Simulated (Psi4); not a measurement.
## Run report: SiH3Br, property calculation

The run: property calculation of SiH3Br. Method and program: PBE0/aug-cc-pVTZ-DK, RKS, dispersion D3M(0), DKH2 (Psi4 1.11).

The geometry comes from this level: GFN2-xTB.

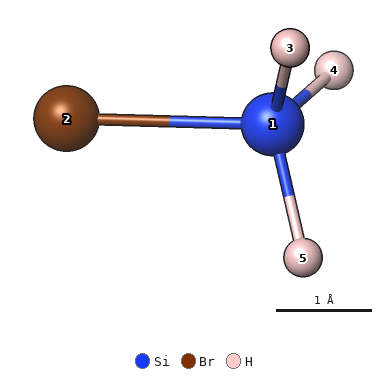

Figure 1. The structure (ball-and-stick view, seen at a tilt; atoms are numbered from 1 in the order of the input). Bond lengths as drawn: Br–Si 2.21 Å and H–Si 1.45 Å.

### Input (calc.dat)
```
memory 1.6 GB

molecule m {
  Si
  Br 1 2.210396
  H 1 1.453598 2 105.55095
  H 1 1.45351 3 113.03313 2 114.95651
  H 1 1.453458 4 113.04727 3 -130.02974
  symmetry c1
}

set basis aug-cc-pVTZ-DK
set scf_type df
set df_basis_scf def2-universal-jfit
set print 2
set relativistic dkh
set dkh_order 2

result, w = energy("pbe0-d3m", return_wfn=True)
oeprop(w, "MAYER_INDICES", "NO_OCCUPATIONS", "DIPOLE", title="PBE0-D3M")
print_variables()
```

Machine: 1 thread of Intel Xeon (Sapphire Rapids), 16 GiB of memory available, shared host.

Run as:
```bash
psi4 -i calc.dat -o calc.out -n 1
```

### The program's output
```
Psi4 1.11 release

Relativistic analytic gradients are not implemented yet, re-routing to finite differences.

   => Loading Basis Set <=

    Name: AUG-CC-PVTZ-DK
    Role: ORBITAL
    Keyword: BASIS

   => PBE0-D3M: Empirical Dispersion <=

        s6 =       1.000000
        s8 =       0.000081
       sr6 =       2.077949
      beta =       0.116755

         ---------------------------------------------------------
                                   SCF
                              RKS Reference
                        1 Threads,   1525 MiB Core
         ---------------------------------------------------------

  ==> Geometry <==

    Molecular point group: c1
    Full point group: C1

    Geometry (in Angstrom), charge = 0, multiplicity = 1:

       Center              X                  Y                   Z               Mass
    ------------   -----------------  -----------------  -----------------  -----------------
         SI           0.000006726753    -0.000012779631    -1.576240483119    27.976926534650
         BR           0.000006726753    -0.000012779631     0.634155516881    78.918337600000
         H            0.000006726753     1.400372532424    -1.965943092018     1.007825032230
         H           -1.212730483823    -0.699208818247    -1.967500853931     1.007825032230
         H            1.212010282002    -0.699808238743    -1.968508064286     1.007825032230

  Running in c1 symmetry.

  Rotational constants: A =      2.84500  B =      0.14544  C =      0.14544 [cm^-1]
  Rotational constants: A =  85290.88091  B =   4360.05229  C =   4360.03609 [MHz]
  Nuclear repulsion =  152.061522797583905

  Charge       = 0
  Multiplicity = 1
  Electrons    = 52
  Nalpha       = 26
  Nbeta        = 26

  ==> Algorithm <==

  SCF Algorithm Type is DF.
  DIIS enabled.
  MOM disabled.
  Fractional occupation disabled.
  Guess Type is SAD.
  Energy threshold   = 1.00e-06
  Density threshold  = 1.00e-06
  Integral threshold = 1.00e-12

  ==> Primary Basis <==

  -AO BASIS SET INFORMATION:
    Name                   = AUG-CC-PVTZ-DK
    Blend                  = AUG-CC-PVTZ-DK
    Total number of shells = 62
    Number of primitives   = 220
    Number of AO           = 203
    Number of SO           = 178
    Maximum AM             = 3
    Spherical Harmonics    = TRUE

  -Contraction Scheme:
    Atom   Type   All Primitives // Shells:
   ------ ------ --------------------------
       1    SI     42s 17p 3d 2f // 6s 5p 3d 2f
       2    BR     75s 36p 10d 2f // 7s 6p 4d 2f
       3     H     6s 3p 2d // 4s 3p 2d
       4     H     6s 3p 2d // 4s 3p 2d
       5     H     6s 3p 2d // 4s 3p 2d

  ==> DFT Potential <==

   => LibXC <=

    Version 7.1.2

   => Composite Functional: PBE0-D3MZERO2B <=

    PBE0-d3mzero2b Hyb-GGA Exchange-Correlation Functional

    Deriv               =              1
    GGA                 =           TRUE
    Meta                =          FALSE

    Exchange Hybrid     =           TRUE
    MP2 Hybrid          =          FALSE

   => Exchange Functionals <=

    0.7500   Perdew, Burke & Ernzerhof

   => Exact (HF) Exchange <=

    0.2500               HF

   => Correlation Functionals <=

    1.0000   Perdew, Burke & Ernzerhof

   => LibXC Density Thresholds  <==

    XC_HYB_GGA_XC_PBEH:  1.00E-15

   => XC_HYB_GGA_XC_PBEH Functional <=

    PBEH (PBE0)
    GGA   =           TRUE
    Meta  =          FALSE
    LRC   =          FALSE
    Alpha =   1.000000E+00
    Omega =   0.000000E+00

   => Molecular Quadrature <=

    Radial Scheme          =       TREUTLER
    Pruning Scheme         =           NONE
    Nuclear Scheme         =       TREUTLER

    Blocking Scheme        =         OCTREE
    BS radius alpha        =              1
    Pruning alpha          =              1
    Radial Points          =             75
    Spherical Points       =            302
    Total Points           =         110289
    Total Blocks           =            902
    Max Points             =            256
    Max Functions          =            178
    Weights Tolerance      =       1.00E-15

   => Loading Basis Set <=

    Name: DEF2-UNIVERSAL-JFIT
    Role: JKFIT
    Keyword: DF_BASIS_SCF

   => Loading Basis Set <=

    Name: (AUG-CC-PVTZ-DK AUX)
    Role: DECON
    Keyword: BASIS_RELATIVISTIC

  ==> Integral Setup <==

  DFHelper Memory: AOs need 0.040 GiB; user supplied 0.593 GiB.
  SCF_SUBTYPE=INCORE selected. In-core MEM_DF algorithm will be used.
  Using in-core AOs.

  ==> MemDFJK: Density-Fitted J/K Matrices <==

    J tasked:                   Yes
    K tasked:                   Yes
    wK tasked:                   No
    Memory [MiB]:               607
    Algorithm:                 Core
    Schwarz Cutoff:           1E-12
    Mask sparsity (%):       0.0000
    Fitting Condition:        1E-10

   => Auxiliary Basis Set <=

  -AO BASIS SET INFORMATION:
    Name                   = DEF2-UNIVERSAL-JFIT
    Blend                  = DEF2-UNIVERSAL-JFIT
    Total number of shells = 50
    Number of primitives   = 84
    Number of AO           = 172
    Number of SO           = 142
    Maximum AM             = 4
    Spherical Harmonics    = TRUE

  -Contraction Scheme:
    Atom   Type   All Primitives // Shells:
   ------ ------ --------------------------
       1    SI     14s 5p 5d 2f 1g // 8s 4p 3d 1f 1g
       2    BR     19s 5p 5d 3f 1g // 8s 4p 3d 2f 1g
       3     H     5s 2p 1d // 3s 1p 1d
       4     H     5s 2p 1d // 3s 1p 1d
       5     H     5s 2p 1d // 3s 1p 1d

  Cached 100.0% of DFT collocation blocks in 0.525 [GiB].

    Computing 2-order Douglas-Kroll-Hess integrals.
    Adding Douglas-Kroll-Hess corrections to the potential integrals.
  Minimum eigenvalue in the overlap matrix is 3.3562353702E-05.
  Reciprocal condition number of the overlap matrix is 3.6763136112E-06.
    Using symmetric orthogonalization.

  ==> Pre-Iterations <==

  SCF Guess: Superposition of Atomic Densities via on-the-fly atomic UHF (no occupation information).

   -------------------------
    Irrep   Nso     Nmo
   -------------------------
     A        178     178
   -------------------------
    Total     178     178
   -------------------------

  ==> Iterations <==

                           Total Energy        Delta E     RMS |[F,P]|

   @DF-RKS iter SAD: -2889.88309208724559   -2.88988e+03   0.00000e+00
   @DF-RKS iter   1: -2891.46519152768951   -1.58210e+00   7.29272e-03 ADIIS/DIIS
   @DF-RKS iter   2: -2891.50523752897243   -4.00460e-02   6.78486e-03 ADIIS/DIIS
   @DF-RKS iter   3: -2891.77061100411947   -2.65373e-01   3.99144e-04 ADIIS/DIIS
   @DF-RKS iter   4: -2891.77324735057528   -2.63635e-03   1.91209e-04 ADIIS/DIIS
   @DF-RKS iter   5: -2891.77388036995535   -6.33019e-04   4.17418e-05 DIIS
   @DF-RKS iter   6: -2891.77391250599067   -3.21360e-05   1.70014e-06 DIIS
   @DF-RKS iter   7: -2891.77391254613303   -4.01424e-08   5.43958e-07 DIIS
  Energy and wave function converged.

  ==> Post-Iterations <==

   Electrons on quadrature grid:
      Ntotal   =   51.9999985877 ; deviation = -1.412e-06

    Orbital Energies [Eh]
    ---------------------

    Doubly Occupied:

       1A   -490.720986     2A    -66.465373     3A    -63.855882
       4A    -56.302648     5A    -56.298268     6A    -56.298268
       7A     -8.962744     8A     -6.540438     9A     -6.533328
      10A     -6.533326    11A     -5.338584    12A     -3.623619
      13A     -3.618855    14A     -3.618851    15A     -2.511599
      16A     -2.508736    17A     -2.508735    18A     -2.502283
      19A     -2.502267    20A     -0.818753    21A     -0.572920
      22A     -0.397303    23A     -0.397269    24A     -0.378691
      25A     -0.307037    26A     -0.307002

    Virtual:

      27A     -0.022470    28A     -0.004560    29A      0.023542
      30A      0.023600    31A      0.030589    32A      0.030593
      33A      0.040586    34A      0.049612    35A      0.068924
      36A      0.068947    37A      0.087099    38A      0.088842
      39A      0.088879    40A      0.103046    41A      0.103073
      42A      0.114585    43A      0.150052    44A      0.170029
      45A      0.170033    46A      0.183336    47A      0.183357
      48A      0.183841    49A      0.218695    50A      0.227679
      51A      0.227698    52A      0.230516    53A      0.249609
      54A      0.249665    55A      0.302395    56A      0.304756
      57A      0.304817    58A      0.317565    59A      0.340804
      60A      0.340818    61A      0.393908    62A      0.393946
      63A      0.405885    64A      0.437867    65A      0.450371
      66A      0.450460    67A      0.459930    68A      0.466359
      69A      0.466406    70A      0.502198    71A      0.514644
      72A      0.525680    73A      0.525716    74A      0.531228
      75A      0.531824    76A      0.531850    77A      0.538892
      78A      0.538916    79A      0.663066    80A      0.681720
      81A      0.681750    82A      0.711116    83A      0.711120
      84A      0.741933    85A      0.773473    86A      0.793991
      87A      0.794307    88A      0.816270    89A      0.848609
      90A      0.848713    91A      0.869485    92A      0.883154
      93A      0.914226    94A      0.914454    95A      0.967124
      96A      0.980935    97A      0.980936    98A      0.995855
      99A      1.021178   100A      1.021292   101A      1.051148
     102A      1.051203   103A      1.148948   104A      1.151373
     105A      1.151467   106A      1.158699   107A      1.164896
     108A      1.164974   109A      1.171864   110A      1.177210
     111A      1.177241   112A      1.180908   113A      1.257263
     114A      1.257515   115A      1.258219   116A      1.280937
     117A      1.291023   118A      1.291391   119A      1.379632
     120A      1.509510   121A      1.509604   122A      1.532512
     123A      1.683279   124A      1.683339   125A      1.751554
     126A      1.751591   127A      1.759152   128A      1.819955
     129A      1.848002   130A      1.929474   131A      1.929495
     132A      1.997050   133A      1.997084   134A      2.055713
     135A      2.064559   136A      2.073534   137A      2.085088
     138A      2.085134   139A      2.173000   140A      2.173117
     141A      2.226396   142A      2.226441   143A      2.272268
     144A      2.319223   145A      2.319436   146A      2.394086
     147A      2.722488   148A      2.722535   149A      2.955439
     150A      3.255179   151A      3.255465   152A      3.307184
     153A      3.666663   154A      3.697071   155A      3.697136
     156A      3.744607   157A      3.808346   158A      3.808418
     159A      3.832046   160A      3.832193   161A      3.855227
     162A      3.956143   163A      3.956216   164A      4.071192
     165A      4.081761   166A      4.146451   167A      4.197977
     168A      4.198015   169A      4.200936   170A      4.388258
     171A      4.388886   172A      4.444777   173A      4.444851
     174A      4.569216   175A      4.778309   176A      4.826560
     177A      4.826711   178A      7.558517

    Final Occupation by Irrep:
              A
    DOCC [    26 ]
    NA   [    26 ]
    NB   [    26 ]

  @DF-RKS Final Energy: -2891.77391254613303

   => Energetics <=

    Nuclear Repulsion Energy =            152.0615227975839048
    One-Electron Energy =               -4326.3049717431995305
    Two-Electron Energy =                1368.8097118798775682
    DFT Exchange-Correlation Energy =     -86.3267528752336943
    Empirical Dispersion Energy =          -0.0134226051612479
    VV10 Nonlocal Energy =                  0.0000000000000000
    Total Energy =                      -2891.7739125461325784

Computation Completed

Properties will be evaluated at   0.000000,   0.000000,   0.000000 [a0]

Properties computed using the SCF density matrix

 Multipole Moments:

 ------------------------------------------------------------------------------------
     Multipole            Electronic (a.u.)      Nuclear  (a.u.)        Total (a.u.)
 ------------------------------------------------------------------------------------

 L = 1.  Multiply by 2.5417464519 to convert [e a0] to [Debye]
 Dipole X            :          0.0009438           -0.0007254            0.0002184
 Dipole Y            :         -0.0017704            0.0013781           -0.0003923
 Dipole Z            :         10.2898106          -10.9110437           -0.6212331
 Magnitude           :                                                    0.6212333

 ------------------------------------------------------------------------------------

	total time  =         11 seconds =       0.18 minutes

Properties will be evaluated at   0.000000,   0.000000,   0.000000 [a0]

Properties computed using the PBE0-D3M density matrix

 Multipole Moments:

 ------------------------------------------------------------------------------------
     Multipole            Electronic (a.u.)      Nuclear  (a.u.)        Total (a.u.)
 ------------------------------------------------------------------------------------

 L = 1.  Multiply by 2.5417464519 to convert [e a0] to [Debye]
 Dipole X            :          0.0009438           -0.0007254            0.0002184
 Dipole Y            :         -0.0017704            0.0013781           -0.0003923
 Dipole Z            :         10.2898106          -10.9110437           -0.6212331
 Magnitude           :                                                    0.6212333

 ------------------------------------------------------------------------------------

  Mayer Bond Indices:

  Irrep: 1 Size: 5 x 5

                 1                   2                   3                   4                   5

    1     0.00000000000000     0.96408366229359     0.97539276401474     0.97555607763417     0.97573770531925
    2     0.96408366229359     0.00000000000000     0.07994742896093     0.07996690628347     0.07996612727382
    3     0.97539276401474     0.07994742896093     0.00000000000000     0.03756623913047     0.03750741885608
    4     0.97555607763417     0.07996690628347     0.03756623913047     0.00000000000000     0.03745439618783
    5     0.97573770531925     0.07996612727382     0.03750741885608     0.03745439618783     0.00000000000000

  Atomic Valences:

 #  #
 Irrep: 1
      1:    3.890770209261749
      2:    1.203964124811808
      3:    1.130413850962223
      4:    1.130543619235952
      5:    1.130665647636977

  Natural Orbital Occupations:

  Total Occupations:
  HONO-2 :   24  A    2.000
  HONO-1 :   25  A    2.000
  HONO-0 :   26  A    2.000
  LUNO+0 :   27  A    0.000
  LUNO+1 :   28  A    0.000
  LUNO+2 :   29  A    0.000
  LUNO+3 :   30  A    0.000

  Variable Map:
  ----------------------------------------------------------------------------
  "CURRENT ENERGY"                        =>   -2891.773912546133
  "CURRENT REFERENCE ENERGY"              =>   -2891.773912546133
  "DD SOLVATION ENERGY"                   =>       0.000000000000
  "DFT FUNCTIONAL TOTAL ENERGY"           =>   -2891.760489940971
  "DFT TOTAL ENERGY"                      =>   -2891.773912546133
  "DFT VV10 ENERGY"                       =>       0.000000000000
  "DFT XC ENERGY"                         =>     -86.326752875234
  "DISPERSION CORRECTION ENERGY"          =>      -0.013422605161
  "GRID ELECTRONS ALPHA"                  =>      25.999999293843
  "GRID ELECTRONS BETA"                   =>      25.999999293843
  "GRID ELECTRONS TOTAL"                  =>      51.999998587686
  "NUCLEAR REPULSION ENERGY"              =>     152.061522797584
  "ONE-ELECTRON ENERGY"                   =>   -4326.304971743200
  "PBE0-D3M DISPERSION CORRECTION ENERGY" =>      -0.013422605161
  "PCM POLARIZATION ENERGY"               =>       0.000000000000
  "PE ENERGY"                             =>       0.000000000000
  "SCF ITERATION ENERGY"                  =>   -2891.773912546133
  "SCF ITERATIONS"                        =>       7.000000000000
  "SCF TOTAL ENERGY"                      =>   -2891.773912546133
  "TWO-ELECTRON ENERGY"                   =>    1368.809711879878
  "XC GRID RADIAL POINTS"                 =>      75.000000000000
  "XC GRID SPHERICAL POINTS"              =>     302.000000000000
  "XC GRID TOTAL POINTS"                  =>  110289.000000000000

  Array Variable Map:
  ----------------------------------------------------------------------------
  "CURRENT DIPOLE"                        =>       0.000218422408 ... -0.621233109154 1 by 3
  "PBE0-D3M DIPOLE"                       =>       0.000218422408 ... -0.621233109154 1 by 3
  "SCF DIPOLE"                            =>       0.000218422408 ... -0.621233109154 1 by 3
  "SCF TOTAL ENERGIES"                    =>   -2889.883092087246 ... -2891.773912546133 1 by 8

    Psi4 run time: 0:00:10.71
```

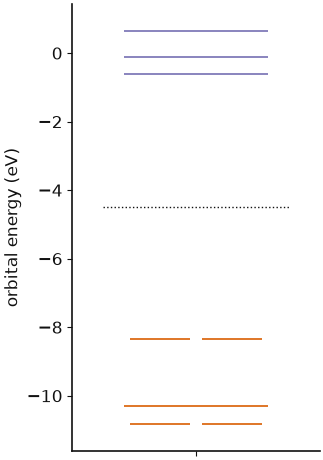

Figure 2. Orbital energies near the frontier; the dotted line parts filled from empty levels, and levels within 0.02 eV of each other stand side by side. Highest filled −8.35 eV, lowest empty −0.61 eV, 7.74 eV apart.

### Results in brief

| quantity | value |
| --- | --- |
| outcome | converged |
| total energy | −2891.773913 hartree |
| dispersion energy | −0.013423 hartree |
| basis functions | 178 |
| HOMO | −8.35 eV |
| LUMO | −0.61 eV |
| dipole moment | 1.58 D |
| wall time | 12 s |
| peak memory | 1.2 GiB |

### Notes

Settings chosen away from the usual ones: df_basis_scf set to def2-universal-jfit; print set to 2. These settings are looser than, or depart from, a standard set-up, so the numbers are not reference values for this system. The record of the run, not the program, notes: Coulomb fitting set used for exchange.
